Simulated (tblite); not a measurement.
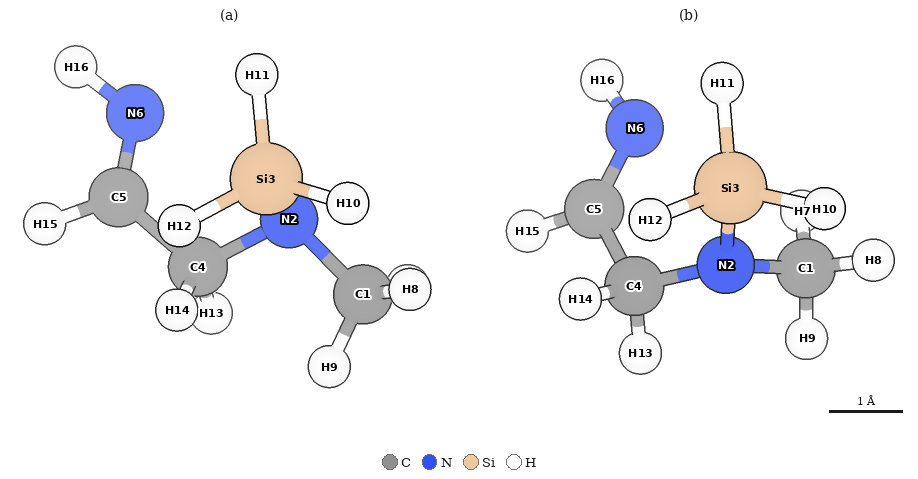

The structure of C₃H₁₀N₂Si before (left) and after (right) a relaxation, at one scale.

The picture is a ball-and-stick view, seen from a free direction.

Level of theory: tblite 0.8.0, GFN2-xTB geometry optimisation, gas phase. 

Question: Summarise the run.

Answer: Over 159 geometry steps the energy falls by 1.055 eV. The largest move after the best rigid fit is that of H7, 1.37 Å. Largest moves by element: H 1.37 Å, N 0.96 Å, C 0.58 Å, Si 0.36 Å. Among the contacts that change: N2–Si3 1.795 → 1.724 Å, N2–C4 1.469 → 1.435 Å, C4–H14 1.128 → 1.096 Å, N6–H16 1.048 → 1.017 Å. Among the angles between lasting bonds that change: Si3–N2–C4 103.4° → 119.9°, N2–Si3–H11 108.0° → 118.0°, C1–N2–Si3 110.9° → 119.8°. Among other motions, groups turn about C4–C5 by about 35°.

Run time: the GFN2-xTB geometry optimisation behind this (16 atoms in its input) needed 1.6 s (wall time) on one thread of Arm Neoverse N1, with a peak memory of 0.18 GiB. The host was shared with other jobs.
